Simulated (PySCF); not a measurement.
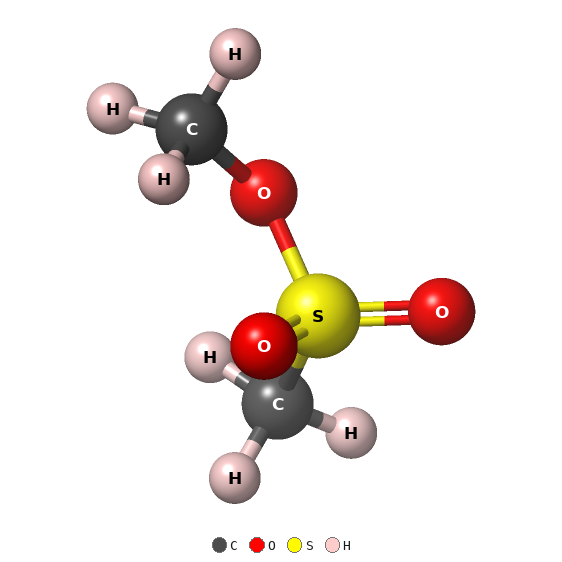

Geometry: a frame of a GFN2-xTB molecular-dynamics simulation, not a minimum. Level of theory: PBE0/def2-SVPD, gas phase (PySCF 2.14.0). Excitations: vertical, linear response.

Computed properties:

The species is C₂H₆O₃S (`COS(C)(=O)=O`).
- dipole moment: 4.04 D
- HOMO energy (Kohn–Sham orbital): −8.67 eV
- LUMO energy (Kohn–Sham orbital): 0.27 eV
- HOMO–LUMO gap: 8.93 eV
- mean static polarisability: 55.8 bohr³
- lowest vertical singlet excitation: 7.75 eV
- its oscillator strength: 0.008

Run time: the TDDFT PBE0/def2-SVPD run behind this (12 atoms in its input) took 37 s (wall time) on one thread of Arm Neoverse N1, with a peak memory of 0.75 GiB. The host was shared, so the time is rough.
